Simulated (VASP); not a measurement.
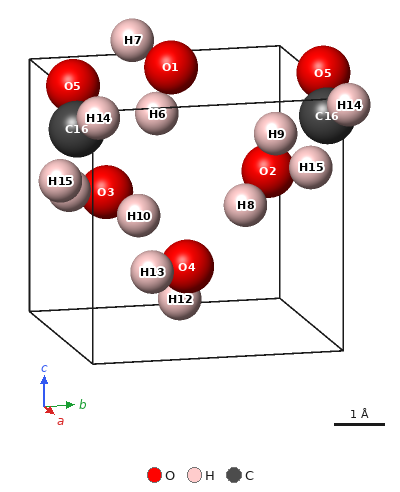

The starting structure (spheres-only view of the cell of the calculation, seen slightly off an axis; atoms are numbered from 1 in the order of the input).

# Run report: CH10O5, molecular dynamics (part 1 of 4)

The run: molecular dynamics of CH10O5 (disordered cell, 16 atoms in the cell). Method and program: Kohn-Sham DFT of a periodic cell, PBE with D3(BJ), VASP PAW PBE potentials, recommended, no spin polarisation (VASP 6.6.1).

It belongs to a series of runs on one base structure; here: dynamics from the start.

**OSZICAR**
```
N       E                     dE             d eps       ncg     rms          rms(c)
DAV:   1     0.315484954318E+03    0.31548E+03   -0.24849E+04    62   0.131E+03
DAV:   2    -0.608268643979E+02   -0.37631E+03   -0.36737E+03    77   0.308E+02
DAV:   3    -0.875527787026E+02   -0.26726E+02   -0.26604E+02    84   0.898E+01
DAV:   4    -0.878674995819E+02   -0.31472E+00   -0.31433E+00    76   0.108E+01
DAV:   5    -0.878718951130E+02   -0.43955E-02   -0.43945E-02    84   0.124E+00    0.168E+01
RMM:   6    -0.811735184083E+02    0.66984E+01   -0.20806E+01    62   0.224E+01    0.671E+00
RMM:   7    -0.810629887214E+02    0.11053E+00   -0.27301E+00    62   0.759E+00    0.420E+00
RMM:   8    -0.809858995925E+02    0.77089E-01   -0.29909E-01    62   0.333E+00    0.130E+00
RMM:   9    -0.809896426904E+02   -0.37431E-02   -0.80324E-02    62   0.178E+00    0.332E-01
RMM:  10    -0.809901518071E+02   -0.50912E-03   -0.27559E-02    62   0.790E-01    0.159E-01
RMM:  11    -0.809906396555E+02   -0.48785E-03   -0.36071E-03    62   0.314E-01    0.511E-02
RMM:  12    -0.809907087393E+02   -0.69084E-04   -0.11527E-03    63   0.170E-01    0.343E-02
RMM:  13    -0.809906976042E+02    0.11135E-04   -0.31591E-04    63   0.779E-02    0.747E-03
RMM:  14    -0.809907017009E+02   -0.40967E-05   -0.55413E-05    51   0.302E-02
      1 T=   334. E= -.80991744E+02 F= -.81683303E+02 E0= -.81683303E+02  EK= 0.69156E+00 SP= 0.00E+00 SK= 0.00E+00
       N       E                     dE             d eps       ncg     rms          rms(c)
DAV:   1    -0.809684536741E+02    0.22244E-01   -0.86976E-01    76   0.622E+00    0.296E-01
RMM:   2    -0.809701478078E+02   -0.16941E-02   -0.19861E-02    62   0.881E-01    0.196E-01
RMM:   3    -0.809701612002E+02   -0.13392E-04   -0.23990E-03    62   0.312E-01    0.710E-02
RMM:   4    -0.809702292560E+02   -0.68056E-04   -0.47739E-04    62   0.133E-01    0.316E-02
RMM:   5    -0.809702253435E+02    0.39125E-05   -0.15699E-04    62   0.701E-02    0.140E-02
RMM:   6    -0.809702235377E+02    0.18057E-05   -0.18513E-05    41   0.243E-02
      2 T=   318. E= -.81005921E+02 F= -.81662756E+02 E0= -.81662756E+02  EK= 0.65684E+00 SP= 0.00E+00 SK= 0.00E+00
       N       E                     dE             d eps       ncg     rms          rms(c)
DAV:   1    -0.809301648535E+02    0.40060E-01   -0.36244E-02    69   0.181E+00    0.890E-02
RMM:   2    -0.809307878648E+02   -0.62301E-03   -0.74872E-03    62   0.546E-01    0.390E-02
RMM:   3    -0.809308323005E+02   -0.44436E-04   -0.47967E-04    62   0.149E-01    0.316E-02
RMM:   4    -0.809308294819E+02    0.28186E-05   -0.67328E-05    60   0.524E-02
      3 T=   307. E= -.80988716E+02 F= -.81623308E+02 E0= -.81623308E+02  EK= 0.63459E+00 SP= 0.00E+00 SK= 0.00E+00
       N       E                     dE             d eps       ncg     rms          rms(c)
DAV:   1    -0.808826811895E+02    0.48151E-01   -0.22890E-02    76   0.164E+00    0.728E-02
RMM:   2    -0.808832083896E+02   -0.52720E-03   -0.60265E-03    62   0.494E-01    0.358E-02
RMM:   3    -0.808832480969E+02   -0.39707E-04   -0.43687E-04    62   0.140E-01    0.279E-02
RMM:   4    -0.808832502577E+02   -0.21607E-05   -0.69905E-05    57   0.500E-02
      4 T=   295. E= -.80965245E+02 F= -.81575680E+02 E0= -.81575680E+02  EK= 0.61044E+00 SP= 0.00E+00 SK= 0.00E+00
       N       E                     dE             d eps       ncg     rms          rms(c)
DAV:   1    -0.808421587600E+02    0.41089E-01   -0.43799E-02    69   0.176E+00    0.744E-02
RMM:   2    -0.808426652412E+02   -0.50648E-03   -0.55827E-03    62   0.471E-01    0.418E-02
RMM:   3    -0.808426992532E+02   -0.34012E-04   -0.41369E-04    62   0.132E-01    0.289E-02
RMM:   4    -0.808427022366E+02   -0.29833E-05   -0.73805E-05    59   0.501E-02
      5 T=   286. E= -.80943533E+02 F= -.81535056E+02 E0= -.81535056E+02  EK= 0.59152E+00 SP= 0.00E+00 SK= 0.00E+00
       N       E                     dE             d eps       ncg     rms          rms(c)
DAV:   1    -0.808229325703E+02    0.19767E-01   -0.37623E-02    76   0.176E+00    0.660E-02
RMM:   2    -0.808233940982E+02   -0.46153E-03   -0.50516E-03    62   0.445E-01    0.408E-02
RMM:   3    -0.808234158912E+02   -0.21793E-04   -0.35146E-04    62   0.125E-01    0.288E-02
RMM:   4    -0.808234143378E+02    0.15534E-05   -0.64893E-05    57   0.487E-02
      6 T=   274. E= -.80948396E+02 F= -.81515665E+02 E0= -.81515665E+02  EK= 0.56727E+00 SP= 0.00E+00 SK= 0.00E+00
       N       E                     dE             d eps       ncg     rms          rms(c)
DAV:   1    -0.808137037390E+02    0.97122E-02   -0.29663E-02    76   0.174E+00    0.564E-02
RMM:   2    -0.808142555489E+02   -0.55181E-03   -0.57613E-03    62   0.476E-01    0.394E-02
RMM:   3    -0.808142806778E+02   -0.25129E-04   -0.36640E-04    62   0.131E-01    0.317E-02
RMM:   4    -0.808142785346E+02    0.21432E-05   -0.71774E-05    61   0.515E-02
      7 T=   266. E= -.80957239E+02 F= -.81506430E+02 E0= -.81506430E+02  EK= 0.54919E+00 SP= 0.00E+00 SK= 0.00E+00
       N       E                     dE             d eps       ncg     rms          rms(c)
DAV:   1    -0.808067935511E+02    0.74871E-02   -0.29603E-02    76   0.177E+00    0.700E-02
RMM:   2    -0.808073373064E+02   -0.54376E-03   -0.61052E-03    62   0.490E-01    0.417E-02
RMM:   3    -0.808073628419E+02   -0.25536E-04   -0.38865E-04    62   0.137E-01    0.317E-02
RMM:   4    -0.808073601028E+02    0.27392E-05   -0.68133E-05    62   0.526E-02
      8 T=   259. E= -.80964739E+02 F= -.81499428E+02 E0= -.81499428E+02  EK= 0.53469E+00 SP= 0.00E+00 SK= 0.00E+00
       N       E                     dE             d eps       ncg     rms          rms(c)
DAV:   1    -0.807965948452E+02    0.10768E-01   -0.22609E-02    76   0.169E+00    0.560E-02
RMM:   2    -0.807971896332E+02   -0.59479E-03   -0.61166E-03    62   0.479E-01    0.402E-02
RMM:   3    -0.807972223160E+02   -0.32683E-04   -0.38591E-04    62   0.134E-01    0.339E-02
RMM:   4    -0.807972225036E+02   -0.18759E-06   -0.74166E-05    59   0.548E-02
      9 T=   249. E= -.80973814E+02 F= -.81489232E+02 E0= -.81489232E+02  EK= 0.51542E+00 SP= 0.00E+00 SK= 0.00E+00
       N       E                     dE             d eps       ncg     rms          rms(c)
DAV:   1    -0.807772774280E+02    0.19945E-01   -0.21345E-02    76   0.167E+00    0.570E-02
RMM:   2    -0.807777041886E+02   -0.42676E-03   -0.45626E-03    62   0.423E-01    0.330E-02
RMM:   3    -0.807777262421E+02   -0.22054E-04   -0.28038E-04    62   0.118E-01    0.249E-02
RMM:   4    -0.807777248298E+02    0.14123E-05   -0.42763E-05    57   0.436E-02
     10 T=   241. E= -.80970828E+02 F= -.81469671E+02 E0= -.81469671E+02  EK= 0.49884E+00 SP= 0.00E+00 SK= 0.00E+00
       N       E                     dE             d eps       ncg     rms          rms(c)
DAV:   1    -0.807529580151E+02    0.24768E-01   -0.25215E-02    76   0.170E+00    0.655E-02
RMM:   2    -0.807534755479E+02   -0.51753E-03   -0.56025E-03    62   0.479E-01    0.346E-02
RMM:   3    -0.807535084588E+02   -0.32911E-04   -0.35918E-04    62   0.134E-01    0.254E-02
RMM:   4    -0.807535123988E+02   -0.39399E-05   -0.50203E-05    57   0.480E-02
     11 T=   244. E= -.80941063E+02 F= -.81445410E+02 E0= -.81445410E+02  EK= 0.50435E+00 SP= 0.00E+00 SK= 0.00E+00
       N       E                     dE             d eps       ncg     rms          rms(c)
DAV:   1    -0.807265882146E+02    0.26920E-01   -0.25339E-02    76   0.167E+00    0.690E-02
RMM:   2    -0.807270863367E+02   -0.49812E-03   -0.54850E-03    62   0.482E-01    0.373E-02
RMM:   3    -0.807271191225E+02   -0.32786E-04   -0.35571E-04    62   0.134E-01    0.278E-02
RMM:   4    -0.807271218034E+02   -0.26809E-05   -0.49522E-05    57   0.474E-02
     12 T=   247. E= -.80907471E+02 F= -.81418985E+02 E0= -.81418985E+02  EK= 0.51151E+00 SP= 0.00E+00 SK= 0.00E+00
       N       E                     dE             d eps       ncg     rms          rms(c)
DAV:   1    -0.807079863473E+02    0.19133E-01   -0.27496E-02    76   0.163E+00    0.697E-02
RMM:   2    -0.807084654105E+02   -0.47906E-03   -0.52493E-03    62   0.470E-01    0.391E-02
RMM:   3    -0.807084909858E+02   -0.25575E-04   -0.34916E-04    62   0.131E-01    0.286E-02
RMM:   4    -0.807084922910E+02   -0.13052E-05   -0.55490E-05    60   0.488E-02
     13 T=   240. E= -.80904073E+02 F= -.81400318E+02 E0= -.81400318E+02  EK= 0.49625E+00 SP= 0.00E+00 SK= 0.00E+00
       N       E                     dE             d eps       ncg     rms          rms(c)
DAV:   1    -0.807070341662E+02    0.14568E-02   -0.37713E-02    76   0.170E+00    0.701E-02
RMM:   2    -0.807074592096E+02   -0.42504E-03   -0.48586E-03    62   0.451E-01    0.451E-02
RMM:   3    -0.807074718310E+02   -0.12621E-04   -0.34484E-04    62   0.128E-01    0.307E-02
RMM:   4    -0.807074724174E+02   -0.58643E-06   -0.63401E-05    60   0.496E-02
     14 T=   236. E= -.80912045E+02 F= -.81399283E+02 E0= -.81399283E+02  EK= 0.48724E+00 SP= 0.00E+00 SK= 0.00E+00
       N       E                     dE             d eps       ncg     rms          rms(c)
DAV:   1    -0.807195624603E+02   -0.12091E-01   -0.18564E-02    76   0.149E+00    0.610E-02
RMM:   2    -0.807199779170E+02   -0.41546E-03   -0.44639E-03    62   0.428E-01    0.391E-02
RMM:   3    -0.807199993179E+02   -0.21401E-04   -0.28749E-04    62   0.118E-01    0.303E-02
RMM:   4    -0.807199980411E+02    0.12768E-05   -0.51009E-05    56   0.461E-02
     15 T=   240. E= -.80914973E+02 F= -.81411793E+02 E0= -.81411793E+02  EK= 0.49682E+00 SP= 0.00E+00 SK= 0.00E+00
       N       E                     dE             d eps       ncg     rms          rms(c)
DAV:   1    -0.807413193109E+02   -0.21320E-01   -0.20939E-02    76   0.158E+00    0.583E-02
RMM:   2    -0.807417794984E+02   -0.46019E-03   -0.47905E-03    62   0.448E-01    0.379E-02
RMM:   3    -0.807417993867E+02   -0.19888E-04   -0.28964E-04    62   0.122E-01    0.302E-02
RMM:   4    -0.807417978670E+02    0.15196E-05   -0.65117E-05    60   0.510E-02
     16 T=   249. E= -.80918339E+02 F= -.81433566E+02 E0= -.81433566E+02  EK= 0.51523E+00 SP= 0.00E+00 SK= 0.00E+00
       N       E                     dE             d eps       ncg     rms          rms(c)
DAV:   1    -0.807645755828E+02   -0.22776E-01   -0.28284E-02    76   0.177E+00    0.655E-02
RMM:   2    -0.807651683015E+02   -0.59272E-03   -0.63847E-03    62   0.505E-01    0.463E-02
RMM:   3    -0.807651889260E+02   -0.20624E-04   -0.37414E-04    62   0.137E-01    0.373E-02
RMM:   4    -0.807651812587E+02    0.76673E-05   -0.95544E-05    61   0.605E-02
     17 T=   266. E= -.80906914E+02 F= -.81456938E+02 E0= -.81456938E+02  EK= 0.55002E+00 SP= 0.00E+00 SK= 0.00E+00
       N       E                     dE             d eps       ncg     rms          rms(c)
DAV:   1    -0.807789352161E+02   -0.13746E-01   -0.30039E-02    76   0.183E+00    0.727E-02
RMM:   2    -0.807796042744E+02   -0.66906E-03   -0.72802E-03    62   0.539E-01    0.479E-02
RMM:   3    -0.807796245174E+02   -0.20243E-04   -0.44776E-04    62   0.148E-01    0.385E-02
RMM:   4    -0.807796140203E+02    0.10497E-04   -0.11659E-04    62   0.670E-02    0.145E-02
RMM:   5    -0.807796146445E+02   -0.62422E-06   -0.15507E-05    40   0.247E-02
     18 T=   282. E= -.80887449E+02 F= -.81471351E+02 E0= -.81471351E+02  EK= 0.58390E+00 SP= 0.00E+00 SK= 0.00E+00
       N       E                     dE             d eps       ncg     rms          rms(c)
DAV:   1    -0.807781014835E+02    0.15125E-02   -0.25862E-02    76   0.185E+00    0.723E-02
RMM:   2    -0.807787678602E+02   -0.66638E-03   -0.70862E-03    62   0.537E-01    0.484E-02
RMM:   3    -0.807787885447E+02   -0.20685E-04   -0.40730E-04    62   0.145E-01    0.382E-02
RMM:   4    -0.807787829389E+02    0.56058E-05   -0.12415E-04    61   0.658E-02    0.144E-02
RMM:   5    -0.807787831251E+02   -0.18617E-06   -0.12896E-05    39   0.222E-02
     19 T=   281. E= -.80889442E+02 F= -.81470496E+02 E0= -.81470496E+02  EK= 0.58105E+00 SP= 0.00E+00 SK= 0.00E+00
       N       E                     dE             d eps       ncg     rms          rms(c)
DAV:   1    -0.807590144840E+02    0.19768E-01   -0.15913E-02    76   0.171E+00    0.563E-02
RMM:   2    -0.807596546346E+02   -0.64015E-03   -0.65478E-03    62   0.511E-01    0.434E-02
RMM:   3    -0.807596785569E+02   -0.23922E-04   -0.39171E-04    62   0.139E-01    0.393E-02
RMM:   4    -0.807596660812E+02    0.12476E-04   -0.79359E-05    60   0.568E-02    0.191E-02
RMM:   5    -0.807596679190E+02   -0.18378E-05   -0.23611E-05    43   0.281E-02
     20 T=   267. E= -.80898793E+02 F= -.81451381E+02 E0= -.81451381E+02  EK= 0.55259E+00 SP= 0.00E+00 SK= 0.00E+00
       N       E                     dE             d eps       ncg     rms          rms(c)
DAV:   1    -0.807202969526E+02    0.39369E-01   -0.21464E-02    76   0.175E+00    0.711E-02
RMM:   2    -0.807209397429E+02   -0.64279E-03   -0.68503E-03    62   0.531E-01    0.414E-02
RMM:   3    -0.807209698387E+02   -0.30096E-04   -0.42047E-04    62   0.147E-01    0.356E-02
RMM:   4    -0.807209637270E+02    0.61117E-05   -0.69229E-05    61   0.556E-02
     21 T=   252. E= -.80892290E+02 F= -.81412695E+02 E0= -.81412695E+02  EK= 0.52040E+00 SP= 0.00E+00 SK= 0.00E+00
       N       E                     dE             d eps       ncg     rms          rms(c)
DAV:   1    -0.806706313170E+02    0.50339E-01   -0.25509E-02    76   0.171E+00    0.877E-02
RMM:   2    -0.806710692528E+02   -0.43794E-03   -0.55980E-03    62   0.475E-01    0.433E-02
RMM:   3    -0.806710871948E+02   -0.17942E-04   -0.36063E-04    62   0.134E-01    0.304E-02
RMM:   4    -0.806710827490E+02    0.44458E-05   -0.49545E-05    57   0.469E-02
     22 T=   226. E= -.80894851E+02 F= -.81362871E+02 E0= -.81362871E+02  EK= 0.46802E+00 SP= 0.00E+00 SK= 0.00E+00
       N       E                     dE             d eps       ncg     rms          rms(c)
DAV:   1    -0.806221385014E+02    0.48949E-01   -0.23500E-02    76   0.156E+00    0.764E-02
RMM:   2    -0.806225183149E+02   -0.37981E-03   -0.46766E-03    62   0.433E-01    0.336E-02
RMM:   3    -0.806225381248E+02   -0.19810E-04   -0.29062E-04    62   0.120E-01    0.256E-02
RMM:   4    -0.806225342747E+02    0.38501E-05   -0.43304E-05    57   0.429E-02
     23 T=   196. E= -.80909262E+02 F= -.81314387E+02 E0= -.81314387E+02  EK= 0.40513E+00 SP= 0.00E+00 SK= 0.00E+00
       N       E                     dE             d eps       ncg     rms          rms(c)
DAV:   1    -0.805863181301E+02    0.36220E-01   -0.25567E-02    76   0.150E+00    0.696E-02
RMM:   2    -0.805866449810E+02   -0.32685E-03   -0.39343E-03    62   0.397E-01    0.376E-02
RMM:   3    -0.805866630137E+02   -0.18033E-04   -0.26236E-04    62   0.115E-01    0.265E-02
RMM:   4    -0.805866629095E+02    0.10417E-06   -0.39181E-05    51   0.420E-02
     24 T=   173. E= -.80920703E+02 F= -.81278571E+02 E0= -.81278571E+02  EK= 0.35787E+00 SP= 0.00E+00 SK= 0.00E+00
       N       E                     dE             d eps       ncg     rms          rms(c)
DAV:   1    -0.805678979553E+02    0.18765E-01   -0.31815E-02    76   0.156E+00    0.681E-02
RMM:   2    -0.805683063381E+02   -0.40838E-03   -0.45015E-03    62   0.419E-01    0.408E-02
RMM:   3    -0.805683252191E+02   -0.18881E-04   -0.29040E-04    62   0.119E-01    0.301E-02
RMM:   4    -0.805683251043E+02    0.11477E-06   -0.50580E-05    55   0.465E-02
     25 T=   170. E= -.80908168E+02 F= -.81260295E+02 E0= -.81260295E+02  EK= 0.35213E+00 SP= 0.00E+00 SK= 0.00E+00
       N       E                     dE             d eps       ncg     rms          rms(c)
DAV:   1    -0.805632017712E+02    0.51234E-02   -0.38962E-02    76   0.177E+00    0.726E-02
RMM:   2    -0.805637071043E+02   -0.50533E-03   -0.56445E-03    62   0.465E-01    0.434E-02
RMM:   3    -0.805637264113E+02   -0.19307E-04   -0.36969E-04    62   0.136E-01    0.324E-02
RMM:   4    -0.805637219664E+02    0.44449E-05   -0.65718E-05    60   0.534E-02
     26 T=   176. E= -.80892004E+02 F= -.81255762E+02 E0= -.81255762E+02  EK= 0.36376E+00 SP= 0.00E+00 SK= 0.00E+00
       N       E                     dE             d eps       ncg     rms          rms(c)
DAV:   1    -0.805713357927E+02   -0.76094E-02   -0.34896E-02    76   0.176E+00    0.706E-02
RMM:   2    -0.805719170451E+02   -0.58125E-03   -0.63654E-03    62   0.496E-01    0.455E-02
RMM:   3    -0.805719399694E+02   -0.22924E-04   -0.41874E-04    62   0.141E-01    0.346E-02
RMM:   4    -0.805719379198E+02    0.20496E-05   -0.85434E-05    62   0.583E-02
     27 T=   174. E= -.80905010E+02 F= -.81264014E+02 E0= -.81264014E+02  EK= 0.35900E+00 SP= 0.00E+00 SK= 0.00E+00
       N       E                     dE             d eps       ncg     rms          rms(c)
DAV:   1    -0.805772330080E+02   -0.52930E-02   -0.15102E-02    76   0.153E+00    0.546E-02
RMM:   2    -0.805776788581E+02   -0.44585E-03   -0.46912E-03    62   0.435E-01    0.372E-02
RMM:   3    -0.805776969566E+02   -0.18098E-04   -0.29064E-04    62   0.121E-01    0.296E-02
RMM:   4    -0.805776939061E+02    0.30505E-05   -0.53872E-05    60   0.482E-02
     28 T=   170. E= -.80918272E+02 F= -.81269788E+02 E0= -.81269788E+02  EK= 0.35152E+00 SP= 0.00E+00 SK= 0.00E+00
       N       E                     dE             d eps       ncg     rms          rms(c)
```

Run time: the PBE+D3(BJ) dynamics run behind this (16 atoms in its input) needed 3.7 min (wall time) on one MPI rank of Intel Xeon Platinum 8488C (Sapphire Rapids). Command: `mpirun -np 1 vasp_gam > vasp.out`. The host was shared, so the time is rough.
